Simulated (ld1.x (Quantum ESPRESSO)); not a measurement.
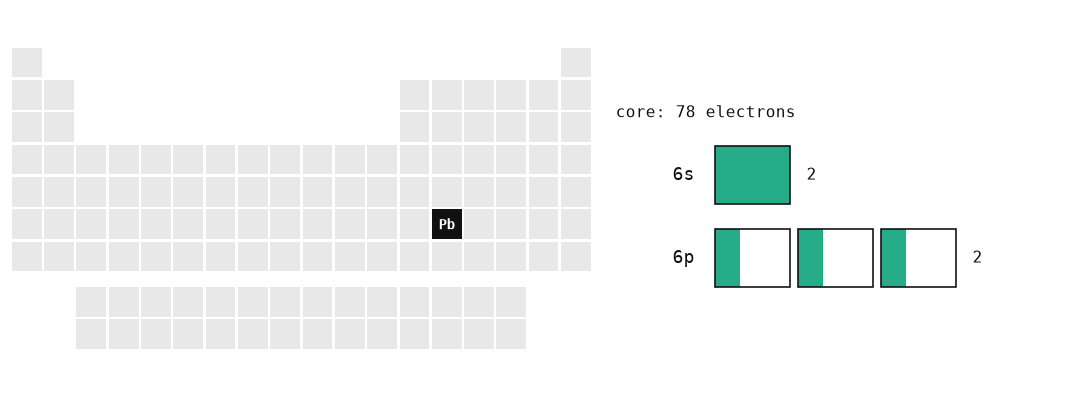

Left, the place of lead in the periodic table; right, the valence shells of the reference configuration: a box for each of the 2l + 1 orbitals, shaded by the share of the shell that is filled, with the electron count at the right.

## Pb: pseudopotential generation (part 1 of 2)

System: lead (Pb, Z = 82), core [Xe] 4f14 5d10, reference valence 6s2 6p2, valence charge 4.
Method: TM potential, PBEsol, scalar-relativistic, made with ld1.x (Quantum ESPRESSO) 7.5.

### Input
```
 &input
   title='Pb', zed=82., rel=1, dft='PBESOL', iswitch=3,
   config='[Xe] 4f14 5d10 6s2 6p2 6d-2',
   nld=3, rlderiv=2.85, eminld=-3.0, emaxld=5.0, deld=0.02
 /
 &inputp
   pseudotype=2, tm=.true., lloc=0,
   nlcc=.false.,
   file_pseudopw='Pb.UPF', file_wfcaegen='ae.wfc', file_wfcncgen='nc.wfc', file_beta='beta', file_chi='chi'
 /
3
6P  2  1   2.00   0.00  2.60  2.60  0.0
6D  3  2  -2.00   0.20  2.10  2.10  0.0
6S  1  0   2.00   0.00  1.75  1.75  0.0
 &test
   configts(1)='6s2 6p2'
 /
```

### Input of the test run
```
 &input
   title='Pb', zed=82., rel=1, dft='PBESOL', iswitch=2,
   config='[Xe] 4f14 5d10 6s2 6p2 6d-2'
 /
 &test
   file_pseudo='Pb.UPF', nconf=8,
   configts(1)='6s2 6p2',
   configts(2)='6s2 6p1',
   configts(3)='6s2 6p0',
   configts(4)='6s1 6p0',
   configts(5)='6s2 6p1.5',
   configts(6)='6s1 6p3',
   configts(7)='6s0 6p4',
   configts(8)='6s1 6p2'
 /
```

Launched with:
```bash
ld1.x < Pb.in > Pb.out
```

### Output
```
     Program LD1 v.7.5
     --------------------------- All-electron run ----------------------------

     Pb
     scalar relativistic calculation

     atomic number is 82.00
     dft =PBESOL   lsd =0 sic =0 latt =0  beta=0.20 tr2=1.0E-14
     Exchange-correlation= PBESOL
                           (   1   4  10   8   0   0   0)
     mesh =1281 r(mesh) =  98.81810 a.u. xmin = -7.00 dx = 0.01250
     1 Ry =  13.60569312 eV, c = 137.03599908

     n l     nl                  e(Ry)          e(Ha)          e(eV)
     1 0     1S 1( 2.00)     -6475.8398     -3237.9199    -88108.2894
     2 0     2S 1( 2.00)     -1158.2906      -579.1453    -15759.3463
     2 1     2P 1( 6.00)      -993.4785      -496.7393    -13516.9642
     3 0     3S 1( 2.00)      -278.0358      -139.0179     -3782.8705
     3 1     3P 1( 6.00)      -230.7929      -115.3964     -3140.0971
     4 0     4S 1( 2.00)       -62.9210       -31.4605      -856.0843
     4 1     4P 1( 6.00)       -47.4412       -23.7206      -645.4706
     3 2     3D 1(10.00)      -182.6366       -91.3183     -2484.8977
     5 0     5S 1( 2.00)       -10.5977        -5.2989      -144.1891
     5 1     5P 1( 6.00)        -6.3071        -3.1535       -85.8118
     4 2     4D 1(10.00)       -29.5398       -14.7699      -401.9099
     4 3     4F 1(14.00)        -9.7707        -4.8854      -132.9376
     5 2     5D 1(10.00)        -1.5553        -0.7777       -21.1611
     6 0     6S 1( 2.00)        -0.8890        -0.4445       -12.0953
     6 1     6P 1( 2.00)        -0.2584        -0.1292        -3.5161

     final scf error:  4.7E-15 reached in  25 iterations

     Etot =  -41752.642117 Ry,  -20876.321058 Ha, -568073.635715 eV

     Ekin =   47205.166337 Ry,   23602.583169 Ha,  642259.007003 eV
     Encl = -104274.700598 Ry,  -52137.350299 Ha,-1418729.576833 eV
     Eh   =   16078.524406 Ry,    8039.262203 Ha,  218759.468933 eV
     Exc  =    -761.632261 Ry,    -380.816131 Ha,  -10362.534819 eV

     normalization and overlap integrals

     s(1S/1S) =  1.000000  <r> =   0.0160  <r2> =    0.0004  r(max) =   0.0099
     s(2S/2S) =  1.000000  <r> =   0.0676  <r2> =    0.0054  r(max) =   0.0575
     s(2P/2P) =  1.000000  <r> =   0.0614  <r2> =    0.0046  r(max) =   0.0476
     s(3S/3S) =  1.000000  <r> =   0.1746  <r2> =    0.0349  r(max) =   0.1622
     s(3P/3P) =  1.000000  <r> =   0.1765  <r2> =    0.0361  r(max) =   0.1622
     s(4S/4S) =  1.000000  <r> =   0.3843  <r2> =    0.1666  r(max) =   0.3609
     s(4P/4P) =  1.000000  <r> =   0.4101  <r2> =    0.1911  r(max) =   0.3842
     s(3D/3D) =  1.000000  <r> =   0.1600  <r2> =    0.0299  r(max) =   0.1311
     s(5S/5S) =  1.000000  <r> =   0.8531  <r2> =    0.8155  r(max) =   0.7932
     s(5P/5P) =  1.000000  <r> =   0.9769  <r2> =    1.0767  r(max) =   0.8766
     s(4D/4D) =  1.000000  <r> =   0.4311  <r2> =    0.2145  r(max) =   0.3890
     s(4F/4F) =  1.000000  <r> =   0.4539  <r2> =    0.2467  r(max) =   0.3476
     s(5D/5D) =  1.000000  <r> =   1.3058  <r2> =    1.9891  r(max) =   1.0707
     s(6S/6S) =  1.000000  <r> =   2.3081  <r2> =    6.0559  r(max) =   1.9509
     s(6P/6P) =  1.000000  <r> =   3.3518  <r2> =   13.1304  r(max) =   2.6334

     ------------------------ End of All-electron run ------------------------

     --------------------- Generating NC pseudopotential ---------------------

      Generating local pot.: lloc=0, matching radius rcloc =   1.7500

      Wfc   6P  rcut= 2.568  Using Troullier-Martins method

      Wfc   6D  rcut= 2.103  Using Troullier-Martins method

     ------------------- End of pseudopotential generation -------------------

     --------------------------- All-electron run ----------------------------

     Pb
     scalar relativistic calculation

     atomic number is 82.00
     dft =PBESOL   lsd =0 sic =0 latt =0  beta=0.20 tr2=1.0E-14
     Exchange-correlation= PBESOL
                           (   1   4  10   8   0   0   0)
     mesh =1281 r(mesh) =  98.81810 a.u. xmin = -7.00 dx = 0.01250
     1 Ry =  13.60569312 eV, c = 137.03599908

     n l     nl                  e(Ry)          e(Ha)          e(eV)
     1 0     1S 1( 2.00)     -6475.8398     -3237.9199    -88108.2894
     2 0     2S 1( 2.00)     -1158.2906      -579.1453    -15759.3463
     2 1     2P 1( 6.00)      -993.4785      -496.7393    -13516.9642
     3 0     3S 1( 2.00)      -278.0358      -139.0179     -3782.8705
     3 1     3P 1( 6.00)      -230.7929      -115.3964     -3140.0971
     4 0     4S 1( 2.00)       -62.9210       -31.4605      -856.0843
     4 1     4P 1( 6.00)       -47.4412       -23.7206      -645.4706
     3 2     3D 1(10.00)      -182.6366       -91.3183     -2484.8977
     5 0     5S 1( 2.00)       -10.5977        -5.2989      -144.1891
     5 1     5P 1( 6.00)        -6.3071        -3.1535       -85.8118
     4 2     4D 1(10.00)       -29.5398       -14.7699      -401.9099
     4 3     4F 1(14.00)        -9.7707        -4.8854      -132.9376
     5 2     5D 1(10.00)        -1.5553        -0.7777       -21.1611
     6 0     6S 1( 2.00)        -0.8890        -0.4445       -12.0953
     6 1     6P 1( 2.00)        -0.2584        -0.1292        -3.5161

     final scf error:  4.7E-15 reached in  25 iterations

     Etot =  -41752.642117 Ry,  -20876.321058 Ha, -568073.635715 eV

     Ekin =   47205.166337 Ry,   23602.583169 Ha,  642259.007003 eV
     Encl = -104274.700598 Ry,  -52137.350299 Ha,-1418729.576833 eV
     Eh   =   16078.524406 Ry,    8039.262203 Ha,  218759.468933 eV
     Exc  =    -761.632261 Ry,    -380.816131 Ha,  -10362.534819 eV

     normalization and overlap integrals

     s(1S/1S) =  1.000000  <r> =   0.0160  <r2> =    0.0004  r(max) =   0.0099
     s(2S/2S) =  1.000000  <r> =   0.0676  <r2> =    0.0054  r(max) =   0.0575
     s(2P/2P) =  1.000000  <r> =   0.0614  <r2> =    0.0046  r(max) =   0.0476
     s(3S/3S) =  1.000000  <r> =   0.1746  <r2> =    0.0349  r(max) =   0.1622
     s(3P/3P) =  1.000000  <r> =   0.1765  <r2> =    0.0361  r(max) =   0.1622
     s(4S/4S) =  1.000000  <r> =   0.3843  <r2> =    0.1666  r(max) =   0.3609
     s(4P/4P) =  1.000000  <r> =   0.4101  <r2> =    0.1911  r(max) =   0.3842
     s(3D/3D) =  1.000000  <r> =   0.1600  <r2> =    0.0299  r(max) =   0.1311
     s(5S/5S) =  1.000000  <r> =   0.8531  <r2> =    0.8155  r(max) =   0.7932
     s(5P/5P) =  1.000000  <r> =   0.9769  <r2> =    1.0767  r(max) =   0.8766
     s(4D/4D) =  1.000000  <r> =   0.4311  <r2> =    0.2145  r(max) =   0.3890
     s(4F/4F) =  1.000000  <r> =   0.4539  <r2> =    0.2467  r(max) =   0.3476
     s(5D/5D) =  1.000000  <r> =   1.3058  <r2> =    1.9891  r(max) =   1.0707
     s(6S/6S) =  1.000000  <r> =   2.3081  <r2> =    6.0559  r(max) =   1.9509
     s(6P/6P) =  1.000000  <r> =   3.3518  <r2> =   13.1304  r(max) =   2.6334

     ------------------------ End of All-electron run ------------------------

     Computing logarithmic derivative in   2.85637
     Message from routine run_pseudo:
     Warning: convergence not achieved
     Computing logarithmic derivative in   2.85637
     Computing the partial wave expansion
       no projector for channel:   0
     R is outside the sphere for l=    1 j= 0.00
     R is outside the sphere for l=    2 j= 0.00

     ---------------------- Testing the pseudopotential ----------------------

     Pb
     scalar relativistic calculation

     atomic number is 82.00   valence charge is  4.00
     dft =PBESOL   lsd =0 sic =0 latt =0  beta=0.20 tr2=1.0E-14
     mesh =1281 r(mesh) =  98.81810 xmin = -7.00 dx = 0.01250

     n l     nl             e AE (Ry)        e PS (Ry)    De AE-PS (Ry)
     1 0     6S   1( 2.00)       -0.88899       -0.88899        0.00000
     2 1     6P   1( 2.00)       -0.25843       -0.25843        0.00000

     eps = 3.3E-11  iter =201

     Etot =  -41752.642117 Ry,  -20876.321058 Ha, -568073.635715 eV
     Etotps =    -6.918731 Ry,      -3.459366 Ha,     -94.134135 eV

     Ekin =       2.128622 Ry,       1.064311 Ha,      28.961383 eV
     Encl =     -12.687679 Ry,      -6.343840 Ha,    -172.624672 eV
     Ehrt =       5.138849 Ry,       2.569424 Ha,      69.917598 eV
     Ecxc =      -1.726987 Ry,      -0.863493 Ha,     -23.496851 eV
     Epseu=       0.228464 Ry,       0.114232 Ha,       3.108407 eV

     ---------------------- End of pseudopotential test ----------------------
```

### Output of the test run (extracts)
```
     ---------------------- Testing the pseudopotential ----------------------

     Pb
     scalar relativistic calculation

     atomic number is 82.00   valence charge is  4.00
     dft =PBESOL   lsd =0 sic =0 latt =0  beta=0.20 tr2=1.0E-14
     mesh =1281 r(mesh) =  98.81810 xmin = -7.00 dx = 0.01250

     n l     nl             e AE (Ry)        e PS (Ry)    De AE-PS (Ry)
     1 0     6S   1( 2.00)       -0.88899       -0.88899        0.00000
     2 1     6P   1( 2.00)       -0.25843       -0.25843        0.00000

     eps = 4.7E-10  iter =201

     Etot =  -41752.642117 Ry,  -20876.321058 Ha, -568073.635714 eV
     Etotps =    -6.918731 Ry,      -3.459366 Ha,     -94.134135 eV

     Ekin =       2.128622 Ry,       1.064311 Ha,      28.961383 eV
     Encl =     -12.687679 Ry,      -6.343840 Ha,    -172.624672 eV
     Ehrt =       5.138849 Ry,       2.569424 Ha,      69.917598 eV
     Ecxc =      -1.726987 Ry,      -0.863493 Ha,     -23.496851 eV
     Epseu=       0.228464 Ry,       0.114232 Ha,       3.108407 eV

     ---------------------- End of pseudopotential test ----------------------

     ---------------------- Testing the pseudopotential ----------------------

     Pb
     scalar relativistic calculation

     atomic number is 82.00   valence charge is  4.00
     dft =PBESOL   lsd =0 sic =0 latt =0  beta=0.20 tr2=1.0E-14
     mesh =1281 r(mesh) =  98.81810 xmin = -7.00 dx = 0.01250

     n l     nl             e AE (Ry)        e PS (Ry)    De AE-PS (Ry)
     1 0     6S   1( 2.00)       -1.41923       -1.42129        0.00206
     2 1     6P   1( 1.00)       -0.72590       -0.72588       -0.00002

     eps = 6.0E-11  iter =201

     Etot =  -41752.157179 Ry,  -20876.078590 Ha, -568067.037802 eV
     Etotps =    -6.433523 Ry,      -3.216761 Ha,     -87.532536 eV
     dEtot_ae =       0.484938 Ry
     dEtot_ps =       0.485209 Ry,   Delta E=      -0.000271 Ry

     Ekin =       1.806721 Ry,       0.903361 Ha,      24.581695 eV
     Encl =     -10.309321 Ry,      -5.154660 Ha,    -140.265454 eV
     Ehrt =       3.262016 Ry,       1.631008 Ha,      44.381986 eV
     Ecxc =      -1.342087 Ry,      -0.671044 Ha,     -18.260030 eV
     Epseu=       0.149148 Ry,       0.074574 Ha,       2.029267 eV

     ---------------------- End of pseudopotential test ----------------------

     ---------------------- Testing the pseudopotential ----------------------

     Pb
     scalar relativistic calculation

     atomic number is 82.00   valence charge is  4.00
     dft =PBESOL   lsd =0 sic =0 latt =0  beta=0.20 tr2=1.0E-14
     mesh =1281 r(mesh) =  98.81810 xmin = -7.00 dx = 0.01250

     n l     nl             e AE (Ry)        e PS (Ry)    De AE-PS (Ry)
     1 0     6S   1( 2.00)       -2.02284       -2.02566        0.00282
     2 1     6P   1( 0.00)       -1.26054       -1.25562       -0.00492

     eps = 4.0E-10  iter =201

     Etot =  -41751.168859 Ry,  -20875.584430 Ha, -568053.591022 eV
     Etotps =    -5.446285 Ry,      -2.723142 Ha,     -74.100482 eV
     dEtot_ae =       1.473258 Ry
     dEtot_ps =       1.472446 Ry,   Delta E=       0.000811 Ry

     Ekin =       1.262869 Ry,       0.631434 Ha,      17.182203 eV
     Encl =      -7.457991 Ry,      -3.728996 Ha,    -101.471138 eV
     Ehrt =       1.662309 Ry,       0.831155 Ha,      22.616871 eV
     Ecxc =      -0.913472 Ry,      -0.456736 Ha,     -12.428417 eV

     ---------------------- End of pseudopotential test ----------------------

     ---------------------- Testing the pseudopotential ----------------------

     Pb
     scalar relativistic calculation

     atomic number is 82.00   valence charge is  4.00
     dft =PBESOL   lsd =0 sic =0 latt =0  beta=0.20 tr2=1.0E-14
     mesh =1281 r(mesh) =  98.81810 xmin = -7.00 dx = 0.01250

     n l     nl             e AE (Ry)        e PS (Ry)    De AE-PS (Ry)
     1 0     6S   1( 1.00)       -2.75912       -2.74233       -0.01679  !
     2 1     6P   1( 0.00)       -1.91227       -1.89130       -0.02097  !

     eps = 3.3E-12  iter =201

     Etot =  -41748.781689 Ry,  -20874.390844 Ha, -568021.111919 eV
     Etotps =    -3.061678 Ry,      -1.530839 Ha,     -41.656246 eV
     dEtot_ae =       3.860428 Ry
     dEtot_ps =       3.857054 Ry,   Delta E=       0.003374 Ry

     Ekin =       0.685956 Ry,       0.342978 Ha,       9.332912 eV
     Encl =      -3.791434 Ry,      -1.895717 Ha,     -51.585089 eV
     Ehrt =       0.431078 Ry,       0.215539 Ha,       5.865108 eV
     Ecxc =      -0.387277 Ry,      -0.193639 Ha,      -5.269178 eV

     ---------------------- End of pseudopotential test ----------------------

     ---------------------- Testing the pseudopotential ----------------------

     Pb
     scalar relativistic calculation

     atomic number is 82.00   valence charge is  4.00
     dft =PBESOL   lsd =0 sic =0 latt =0  beta=0.20 tr2=1.0E-14
     mesh =1281 r(mesh) =  98.81810 xmin = -7.00 dx = 0.01250

     n l     nl             e AE (Ry)        e PS (Ry)    De AE-PS (Ry)
     1 0     6S   1( 2.00)       -1.14247       -1.14331        0.00084
     2 1     6P   1( 1.50)       -0.48168       -0.48175        0.00007

     eps = 1.6E-10  iter =201

     Etot =  -41752.458166 Ry,  -20876.229083 Ha, -568071.132937 eV
     Etotps =    -6.734687 Ry,      -3.367343 Ha,     -91.630084 eV
     dEtot_ae =       0.183951 Ry
     dEtot_ps =       0.184044 Ry,   Delta E=      -0.000094 Ry

     Ekin =       1.996553 Ry,       0.998276 Ha,      27.164484 eV
     Encl =     -11.568395 Ry,      -5.784198 Ha,    -157.396035 eV
     Ehrt =       4.184093 Ry,       2.092046 Ha,      56.927485 eV
     Ecxc =      -1.544023 Ry,      -0.772011 Ha,     -21.007501 eV
     Epseu=       0.197085 Ry,       0.098543 Ha,       2.681483 eV

     ---------------------- End of pseudopotential test ----------------------
```

(Continued in part 2.) Outcome of the run: generated, with a ghost state.

Cost: the run behind this took 3 s of wall time on one thread (processor not recorded).
